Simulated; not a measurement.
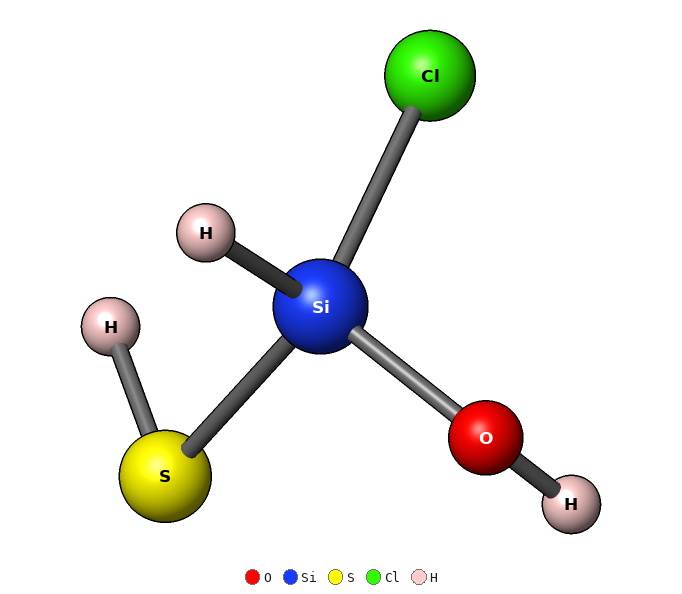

Sticks follow a distance rule. Harmonic vibrations computed with RKS PBE0-D4/def2-TZVP at a stationary point of the same level.

> Minimum or transition state?

A minimum: no imaginary frequency, and the lowest mode lies at 135 cm⁻¹.

> List the wavenumbers.

15 modes: 135, 186, 208, 285, 334, 495, 561, 727, 781, 817, 878, 948, 2291, 2719, 3906 cm⁻¹.

Time and hardware: the PBE0-D4/def2-TZVP vibrational analysis behind this (7 atoms in its input) took 1.8 min on 2 threads of Arm Neoverse V1. The host was shared with other jobs. The program was a development build.
